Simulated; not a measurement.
## Molecular dynamics, with input and output: BPNH$_{7}$ (part 1 of 3)

System: BPNH$_{7}$.
Method: RKS revPBE-D4/6-31G*.

It belongs to a series of runs on one base structure; here: dynamics from the highest image of the converged band.

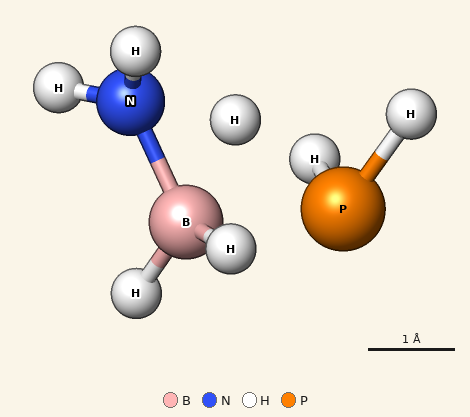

**Figure 1.** The input geometry (ball-and-stick view, seen at a tilt).

## Input
```yaml
crystal:
  periodic: [false, false, false]
  atoms:
    - { symbol: B, position_ang: [0.033841, 0.198554, 0.364467] }
    - { symbol: "N", position_ang: [-0.028647, -0.250423, 1.848992] }
    - { symbol: H, position_ang: [-0.797276, -0.840561, 2.163549] }
    - { symbol: H, position_ang: [0.837152, -0.405744, 2.363209] }
    - { symbol: H, position_ang: [1.147678, 0.312534, -0.088829] }
    - { symbol: H, position_ang: [-0.85632, -0.222739, -0.334915] }
    - { symbol: P, position_ang: [-0.543555, 2.351598, 0.344264] }
    - { symbol: H, position_ang: [-1.78138, 2.523266, 1.052564] }
    - { symbol: H, position_ang: [0.25004, 3.074871, 1.298597] }
    - { symbol: H, position_ang: [-0.352233, 1.116944, 1.514702] }
basis:
  gaussian: { orbitals: "6-31G*" }
hamiltonian:
  xc: revpbe
  dispersion: d4
md:
  timestep: 0.5
  n_steps: 200
  ensemble: nve
  temperature: 300.0
  initial_velocities: maxwell_boltzmann
  seed: 6457
```

Launch command:
```bash
dft run input.yaml --threads 1 --pin off --max-ram 2048MiB --backend cpu --events-out ev --progress --plain --runs-dir out
```

## Log
```
Engine: dft, aarch64-unknown-linux-gnu
Functional definition: revPBE
  parameter kappa = 1.245
  parameter beta = 0.06672455060314922
  exchange = pbe_x(kappa = kappa, mu = beta*pi^2/3)
  correlation = pbe_c(beta = beta)
855 factors; their error is unknown
mean field evaluation 1: about -11558.7509 eV, gradient 5.3e1 eV
mean field evaluation 2: about -11538.9243 eV, gradient 9.9e1 eV
mean field evaluation 4: about -11564.5963 eV, gradient 6.0e0 eV
mean field evaluation 8: about -11564.7255 eV, gradient 4.0e-2 eV
mean field evaluation 16: about -11564.6845 eV, gradient 1.1e-4 eV
mean field -11564.68445934 eV, -424.9943150561 hartree, gradient 1.6e-5 eV, S^2 0.000000; 0 other end points of the search recorded, 0 dependent functions left out
the calculation of the forces begins
reference -11564.68449755 eV, -424.9943164604 hartree; 17, 17 occupied and 46, 46 virtual orbitals, 855 factors
md step     0: t =     0.00 fs  T =   300.0 K  F+E_penalty+E_count = -11565.22154671 eV  E_kin = 0.310224 eV  conserved = -11564.91132271 eV  (26 SCF iters)
these checks for a lower state are left out or cut short: starts, cluster_reference, orbital_swaps, neighbouring_geometries, increment
855 factors; their error is unknown
mean field -11564.67781346 eV, -424.9940708246 hartree, gradient 1.5e-5 eV, S^2 0.000000; 0 other end points of the search recorded, 0 dependent functions left out
the calculation of the forces begins
reference -11564.67785172 eV, -424.9940722305 hartree; 17, 17 occupied and 46, 46 virtual orbitals, 855 factors
md step     1: t =     0.50 fs  T =   293.2 K  F+E_penalty+E_count = -11565.21429375 eV  E_kin = 0.303159 eV  conserved = -11564.91113510 eV  (28 SCF iters, 3 dispersion substeps)
[... from here on the SCF iterations and repeated set-up lines of each step are left out, up to the last step ...]
md step     2: t =     1.00 fs  T =   274.7 K  F+E_penalty+E_count = -11565.19478368 eV  E_kin = 0.284045 eV  conserved = -11564.91073911 eV  (28 SCF iters, 3 dispersion substeps)
md step     3: t =     1.50 fs  T =   250.3 K  F+E_penalty+E_count = -11565.16907378 eV  E_kin = 0.258787 eV  conserved = -11564.91028632 eV  (29 SCF iters, 3 dispersion substeps)
md step     4: t =     2.00 fs  T =   226.5 K  F+E_penalty+E_count = -11565.14416498 eV  E_kin = 0.234230 eV  conserved = -11564.90993525 eV  (29 SCF iters, 3 dispersion substeps)
md step     5: t =     2.50 fs  T =   208.6 K  F+E_penalty+E_count = -11565.12551955 eV  E_kin = 0.215731 eV  conserved = -11564.90978860 eV  (29 SCF iters, 3 dispersion substeps)
md step     6: t =     3.00 fs  T =   198.8 K  F+E_penalty+E_count = -11565.11543756 eV  E_kin = 0.205582 eV  conserved = -11564.90985603 eV  (29 SCF iters, 3 dispersion substeps)
md step     7: t =     3.50 fs  T =   196.1 K  F+E_penalty+E_count = -11565.11287319 eV  E_kin = 0.202810 eV  conserved = -11564.91006336 eV  (29 SCF iters, 3 dispersion substeps)
md step     8: t =     4.00 fs  T =   197.5 K  F+E_penalty+E_count = -11565.11457169 eV  E_kin = 0.204274 eV  conserved = -11564.91029724 eV  (29 SCF iters, 3 dispersion substeps)
md step     9: t =     4.50 fs  T =   199.6 K  F+E_penalty+E_count = -11565.11685660 eV  E_kin = 0.206406 eV  conserved = -11564.91045097 eV  (29 SCF iters, 3 dispersion substeps)
md step    10: t =     5.00 fs  T =   200.1 K  F+E_penalty+E_count = -11565.11733847 eV  E_kin = 0.206886 eV  conserved = -11564.91045269 eV  (29 SCF iters, 3 dispersion substeps)
md step    11: t =     5.50 fs  T =   199.0 K  F+E_penalty+E_count = -11565.11606388 eV  E_kin = 0.205782 eV  conserved = -11564.91028224 eV  (29 SCF iters, 3 dispersion substeps)
md step    12: t =     6.00 fs  T =   199.0 K  F+E_penalty+E_count = -11565.11580562 eV  E_kin = 0.205818 eV  conserved = -11564.90998732 eV  (29 SCF iters, 3 dispersion substeps)
md step    13: t =     6.50 fs  T =   204.6 K  F+E_penalty+E_count = -11565.12127099 eV  E_kin = 0.211589 eV  conserved = -11564.90968246 eV  (29 SCF iters, 3 dispersion substeps)
md step    14: t =     7.00 fs  T =   220.3 K  F+E_penalty+E_count = -11565.13731532 eV  E_kin = 0.227814 eV  conserved = -11564.90950160 eV  (29 SCF iters, 3 dispersion substeps)
md step    15: t =     7.50 fs  T =   248.9 K  F+E_penalty+E_count = -11565.16691130 eV  E_kin = 0.257393 eV  conserved = -11564.90951859 eV  (30 SCF iters, 3 dispersion substeps)
md step    16: t =     8.00 fs  T =   290.5 K  F+E_penalty+E_count = -11565.21006093 eV  E_kin = 0.300361 eV  conserved = -11564.90970017 eV  (30 SCF iters, 3 dispersion substeps)
md step    17: t =     8.50 fs  T =   342.7 K  F+E_penalty+E_count = -11565.26432437 eV  E_kin = 0.354378 eV  conserved = -11564.90994668 eV  (28 SCF iters, 3 dispersion substeps)
md step    18: t =     9.00 fs  T =   402.5 K  F+E_penalty+E_count = -11565.32637171 eV  E_kin = 0.416182 eV  conserved = -11564.91018971 eV  (28 SCF iters, 3 dispersion substeps)
md step    19: t =     9.50 fs  T =   466.8 K  F+E_penalty+E_count = -11565.39314284 eV  E_kin = 0.482686 eV  conserved = -11564.91045653 eV  (28 SCF iters, 3 dispersion substeps)
md step    20: t =    10.00 fs  T =   532.7 K  F+E_penalty+E_count = -11565.46166140 eV  E_kin = 0.550827 eV  conserved = -11564.91083465 eV  (28 SCF iters, 3 dispersion substeps)
md step    21: t =    10.50 fs  T =   596.3 K  F+E_penalty+E_count = -11565.52798777 eV  E_kin = 0.616658 eV  conserved = -11564.91132986 eV  (28 SCF iters, 3 dispersion substeps)
md step    22: t =    11.00 fs  T =   653.4 K  F+E_penalty+E_count = -11565.58731145 eV  E_kin = 0.675619 eV  conserved = -11564.91169283 eV  (29 SCF iters, 3 dispersion substeps)
md step    23: t =    11.50 fs  T =   702.1 K  F+E_penalty+E_count = -11565.63748472 eV  E_kin = 0.726050 eV  conserved = -11564.91143422 eV  (29 SCF iters, 3 dispersion substeps)
md step    24: t =    12.00 fs  T =   749.5 K  F+E_penalty+E_count = -11565.68534488 eV  E_kin = 0.775022 eV  conserved = -11564.91032284 eV  (29 SCF iters, 3 dispersion substeps)
md step    25: t =    12.50 fs  T =   811.9 K  F+E_penalty+E_count = -11565.74864963 eV  E_kin = 0.839534 eV  conserved = -11564.90911524 eV  (29 SCF iters, 3 dispersion substeps)
md step    26: t =    13.00 fs  T =   904.4 K  F+E_penalty+E_count = -11565.84453793 eV  E_kin = 0.935265 eV  conserved = -11564.90927279 eV  (28 SCF iters, 3 dispersion substeps)
md step    27: t =    13.50 fs  T =  1023.7 K  F+E_penalty+E_count = -11565.96982601 eV  E_kin = 1.058580 eV  conserved = -11564.91124629 eV  (28 SCF iters, 3 dispersion substeps)
md step    28: t =    14.00 fs  T =  1143.1 K  F+E_penalty+E_count = -11566.09574994 eV  E_kin = 1.182062 eV  conserved = -11564.91368773 eV  (29 SCF iters, 3 dispersion substeps)
md step    29: t =    14.50 fs  T =  1229.9 K  F+E_penalty+E_count = -11566.18675812 eV  E_kin = 1.271788 eV  conserved = -11564.91497017 eV  (28 SCF iters, 3 dispersion substeps)
md step    30: t =    15.00 fs  T =  1265.7 K  F+E_penalty+E_count = -11566.22354065 eV  E_kin = 1.308878 eV  conserved = -11564.91466263 eV  (29 SCF iters, 3 dispersion substeps)
md step    31: t =    15.50 fs  T =  1254.0 K  F+E_penalty+E_count = -11566.21005809 eV  E_kin = 1.296700 eV  conserved = -11564.91335821 eV  (29 SCF iters, 3 dispersion substeps)
md step    32: t =    16.00 fs  T =  1212.5 K  F+E_penalty+E_count = -11566.16565216 eV  E_kin = 1.253799 eV  conserved = -11564.91185268 eV  (28 SCF iters, 3 dispersion substeps)
md step    33: t =    16.50 fs  T =  1163.0 K  F+E_penalty+E_count = -11566.11334199 eV  E_kin = 1.202659 eV  conserved = -11564.91068256 eV  (28 SCF iters, 3 dispersion substeps)
md step    34: t =    17.00 fs  T =  1123.2 K  F+E_penalty+E_count = -11566.07150124 eV  E_kin = 1.161463 eV  conserved = -11564.91003794 eV  (28 SCF iters, 3 dispersion substeps)
md step    35: t =    17.50 fs  T =  1103.2 K  F+E_penalty+E_count = -11566.05061967 eV  E_kin = 1.140765 eV  conserved = -11564.90985422 eV  (28 SCF iters, 3 dispersion substeps)
md step    36: t =    18.00 fs  T =  1106.3 K  F+E_penalty+E_count = -11566.05399988 eV  E_kin = 1.144043 eV  conserved = -11564.90995652 eV  (28 SCF iters, 3 dispersion substeps)
md step    37: t =    18.50 fs  T =  1131.5 K  F+E_penalty+E_count = -11566.08024115 eV  E_kin = 1.170042 eV  conserved = -11564.91019891 eV  (27 SCF iters, 3 dispersion substeps)
md step    38: t =    19.00 fs  T =  1174.9 K  F+E_penalty+E_count = -11566.12543195 eV  E_kin = 1.214895 eV  conserved = -11564.91053716 eV  (27 SCF iters, 3 dispersion substeps)
md step    39: t =    19.50 fs  T =  1230.9 K  F+E_penalty+E_count = -11566.18390012 eV  E_kin = 1.272872 eV  conserved = -11564.91102809 eV  (28 SCF iters, 3 dispersion substeps)
md step    40: t =    20.00 fs  T =  1291.7 K  F+E_penalty+E_count = -11566.24749933 eV  E_kin = 1.335723 eV  conserved = -11564.91177616 eV  (28 SCF iters, 3 dispersion substeps)
md step    41: t =    20.50 fs  T =  1345.6 K  F+E_penalty+E_count = -11566.30427766 eV  E_kin = 1.391444 eV  conserved = -11564.91283342 eV  (28 SCF iters, 3 dispersion substeps)
md step    42: t =    21.00 fs  T =  1377.1 K  F+E_penalty+E_count = -11566.33810419 eV  E_kin = 1.424061 eV  conserved = -11564.91404327 eV  (28 SCF iters, 5 dispersion substeps)
md step    43: t =    21.50 fs  T =  1370.0 K  F+E_penalty+E_count = -11566.33159990 eV  E_kin = 1.416735 eV  conserved = -11564.91486533 eV  (28 SCF iters, 5 dispersion substeps)
md step    44: t =    22.00 fs  T =  1315.4 K  F+E_penalty+E_count = -11566.27462365 eV  E_kin = 1.360196 eV  conserved = -11564.91442756 eV  (28 SCF iters, 5 dispersion substeps)
md step    45: t =    22.50 fs  T =  1222.8 K  F+E_penalty+E_count = -11566.17673746 eV  E_kin = 1.264514 eV  conserved = -11564.91222390 eV  (28 SCF iters, 5 dispersion substeps)
md step    46: t =    23.00 fs  T =  1125.3 K  F+E_penalty+E_count = -11566.07293594 eV  E_kin = 1.163658 eV  conserved = -11564.90927759 eV  (28 SCF iters, 5 dispersion substeps)
md step    47: t =    23.50 fs  T =  1063.1 K  F+E_penalty+E_count = -11566.00727142 eV  E_kin = 1.099291 eV  conserved = -11564.90798016 eV  (28 SCF iters, 5 dispersion substeps)
md step    48: t =    24.00 fs  T =  1053.5 K  F+E_penalty+E_count = -11565.99891826 eV  E_kin = 1.089399 eV  conserved = -11564.90951894 eV  (28 SCF iters, 5 dispersion substeps)
md step    49: t =    24.50 fs  T =  1076.8 K  F+E_penalty+E_count = -11566.02577860 eV  E_kin = 1.113481 eV  conserved = -11564.91229801 eV  (28 SCF iters, 5 dispersion substeps)
md step    50: t =    25.00 fs  T =  1094.9 K  F+E_penalty+E_count = -11566.04625647 eV  E_kin = 1.132240 eV  conserved = -11564.91401674 eV  (28 SCF iters, 5 dispersion substeps)
md step    51: t =    25.50 fs  T =  1081.5 K  F+E_penalty+E_count = -11566.03229152 eV  E_kin = 1.118330 eV  conserved = -11564.91396141 eV  (28 SCF iters, 5 dispersion substeps)
md step    52: t =    26.00 fs  T =  1033.5 K  F+E_penalty+E_count = -11565.98159169 eV  E_kin = 1.068769 eV  conserved = -11564.91282299 eV  (28 SCF iters, 5 dispersion substeps)
md step    53: t =    26.50 fs  T =   964.7 K  F+E_penalty+E_count = -11565.90907382 eV  E_kin = 0.997551 eV  conserved = -11564.91152316 eV  (28 SCF iters, 5 dispersion substeps)
md step    54: t =    27.00 fs  T =   892.4 K  F+E_penalty+E_count = -11565.83344416 eV  E_kin = 0.922863 eV  conserved = -11564.91058110 eV  (28 SCF iters, 5 dispersion substeps)
md step    55: t =    27.50 fs  T =   830.5 K  F+E_penalty+E_count = -11565.76892151 eV  E_kin = 0.858838 eV  conserved = -11564.91008359 eV  (28 SCF iters, 5 dispersion substeps)
md step    56: t =    28.00 fs  T =   786.6 K  F+E_penalty+E_count = -11565.72331437 eV  E_kin = 0.813416 eV  conserved = -11564.90989797 eV  (28 SCF iters, 5 dispersion substeps)
md step    57: t =    28.50 fs  T =   763.7 K  F+E_penalty+E_count = -11565.69959124 eV  E_kin = 0.789703 eV  conserved = -11564.90988785 eV  (26 SCF iters, 5 dispersion substeps)
md step    58: t =    29.00 fs  T =   761.8 K  F+E_penalty+E_count = -11565.69777232 eV  E_kin = 0.787749 eV  conserved = -11564.91002353 eV  (28 SCF iters, 5 dispersion substeps)
md step    59: t =    29.50 fs  T =   778.5 K  F+E_penalty+E_count = -11565.71539262 eV  E_kin = 0.805003 eV  conserved = -11564.91038956 eV  (28 SCF iters, 5 dispersion substeps)
md step    60: t =    30.00 fs  T =   807.7 K  F+E_penalty+E_count = -11565.74637300 eV  E_kin = 0.835254 eV  conserved = -11564.91111932 eV  (27 SCF iters, 5 dispersion substeps)
md step    61: t =    30.50 fs  T =   838.5 K  F+E_penalty+E_count = -11565.77931761 eV  E_kin = 0.867050 eV  conserved = -11564.91226723 eV  (27 SCF iters, 5 dispersion substeps)
md step    62: t =    31.00 fs  T =   854.5 K  F+E_penalty+E_count = -11565.79724178 eV  E_kin = 0.883630 eV  conserved = -11564.91361175 eV  (28 SCF iters, 5 dispersion substeps)
md step    63: t =    31.50 fs  T =   838.6 K  F+E_penalty+E_count = -11565.78162602 eV  E_kin = 0.867157 eV  conserved = -11564.91446934 eV  (28 SCF iters, 5 dispersion substeps)
md step    64: t =    32.00 fs  T =   782.5 K  F+E_penalty+E_count = -11565.72302967 eV  E_kin = 0.809170 eV  conserved = -11564.91385920 eV  (28 SCF iters, 5 dispersion substeps)
md step    65: t =    32.50 fs  T =   699.4 K  F+E_penalty+E_count = -11565.63472014 eV  E_kin = 0.723229 eV  conserved = -11564.91149074 eV  (28 SCF iters, 5 dispersion substeps)
md step    66: t =    33.00 fs  T =   624.3 K  F+E_penalty+E_count = -11565.55456630 eV  E_kin = 0.645586 eV  conserved = -11564.90898014 eV  (28 SCF iters, 5 dispersion substeps)
md step    67: t =    33.50 fs  T =   591.1 K  F+E_penalty+E_count = -11565.52012972 eV  E_kin = 0.611259 eV  conserved = -11564.90887104 eV  (27 SCF iters, 5 dispersion substeps)
md step    68: t =    34.00 fs  T =   601.2 K  F+E_penalty+E_count = -11565.53310689 eV  E_kin = 0.621703 eV  conserved = -11564.91140434 eV  (28 SCF iters, 5 dispersion substeps)
md step    69: t =    34.50 fs  T =   621.1 K  F+E_penalty+E_count = -11565.55629291 eV  E_kin = 0.642272 eV  conserved = -11564.91402108 eV  (27 SCF iters, 5 dispersion substeps)
md step    70: t =    35.00 fs  T =   613.7 K  F+E_penalty+E_count = -11565.54924328 eV  E_kin = 0.634624 eV  conserved = -11564.91461924 eV  (27 SCF iters, 5 dispersion substeps)
md step    71: t =    35.50 fs  T =   566.8 K  F+E_penalty+E_count = -11565.49945369 eV  E_kin = 0.586071 eV  conserved = -11564.91338271 eV  (27 SCF iters, 5 dispersion substeps)
md step    72: t =    36.00 fs  T =   493.5 K  F+E_penalty+E_count = -11565.42197993 eV  E_kin = 0.510307 eV  conserved = -11564.91167259 eV  (27 SCF iters, 5 dispersion substeps)
md step    73: t =    36.50 fs  T =   416.0 K  F+E_penalty+E_count = -11565.34063582 eV  E_kin = 0.430142 eV  conserved = -11564.91049367 eV  (28 SCF iters, 5 dispersion substeps)
md step    74: t =    37.00 fs  T =   350.8 K  F+E_penalty+E_count = -11565.27278587 eV  E_kin = 0.362782 eV  conserved = -11564.91000338 eV  (28 SCF iters, 5 dispersion substeps)
md step    75: t =    37.50 fs  T =   305.7 K  F+E_penalty+E_count = -11565.22603310 eV  E_kin = 0.316158 eV  conserved = -11564.90987511 eV  (28 SCF iters, 5 dispersion substeps)
md step    76: t =    38.00 fs  T =   282.9 K  F+E_penalty+E_count = -11565.20236877 eV  E_kin = 0.292557 eV  conserved = -11564.90981205 eV  (26 SCF iters, 5 dispersion substeps)
md step    77: t =    38.50 fs  T =   283.0 K  F+E_penalty+E_count = -11565.20243668 eV  E_kin = 0.292672 eV  conserved = -11564.90976494 eV  (28 SCF iters, 5 dispersion substeps)
md step    78: t =    39.00 fs  T =   306.1 K  F+E_penalty+E_count = -11565.22640894 eV  E_kin = 0.316535 eV  conserved = -11564.90987394 eV  (28 SCF iters, 5 dispersion substeps)
md step    79: t =    39.50 fs  T =   349.8 K  F+E_penalty+E_count = -11565.27204838 eV  E_kin = 0.361719 eV  conserved = -11564.91032922 eV  (28 SCF iters, 5 dispersion substeps)
md step    80: t =    40.00 fs  T =   406.9 K  F+E_penalty+E_count = -11565.33204810 eV  E_kin = 0.420816 eV  conserved = -11564.91123208 eV  (28 SCF iters, 5 dispersion substeps)
md step    81: t =    40.50 fs  T =   464.6 K  F+E_penalty+E_count = -11565.39286418 eV  E_kin = 0.480419 eV  conserved = -11564.91244525 eV  (28 SCF iters, 5 dispersion substeps)
md step    82: t =    41.00 fs  T =   506.6 K  F+E_penalty+E_count = -11565.43733534 eV  E_kin = 0.523884 eV  conserved = -11564.91345146 eV  (29 SCF iters, 5 dispersion substeps)
md step    83: t =    41.50 fs  T =   521.7 K  F+E_penalty+E_count = -11565.45287478 eV  E_kin = 0.539450 eV  conserved = -11564.91342528 eV  (28 SCF iters, 5 dispersion substeps)
md step    84: t =    42.00 fs  T =   513.9 K  F+E_penalty+E_count = -11565.44332408 eV  E_kin = 0.531436 eV  conserved = -11564.91188772 eV  (28 SCF iters, 5 dispersion substeps)
md step    85: t =    42.50 fs  T =   507.3 K  F+E_penalty+E_count = -11565.43433809 eV  E_kin = 0.524604 eV  conserved = -11564.90973445 eV  (28 SCF iters, 5 dispersion substeps)
md step    86: t =    43.00 fs  T =   531.7 K  F+E_penalty+E_count = -11565.45879518 eV  E_kin = 0.549791 eV  conserved = -11564.90900412 eV  (28 SCF iters, 5 dispersion substeps)
md step    87: t =    43.50 fs  T =   596.8 K  F+E_penalty+E_count = -11565.52771123 eV  E_kin = 0.617160 eV  conserved = -11564.91055133 eV  (28 SCF iters, 5 dispersion substeps)
md step    88: t =    44.00 fs  T =   682.5 K  F+E_penalty+E_count = -11565.61857545 eV  E_kin = 0.705769 eV  conserved = -11564.91280632 eV  (28 SCF iters, 5 dispersion substeps)
```

Timing: the revPBE-D4/6-31G* dynamics run behind this (10 atoms in its input) took 6.3 min of wall time on one thread of Arm Neoverse V1, with a peak memory of 0.12 GiB. The host was shared, so the time is rough. The program was a development build.
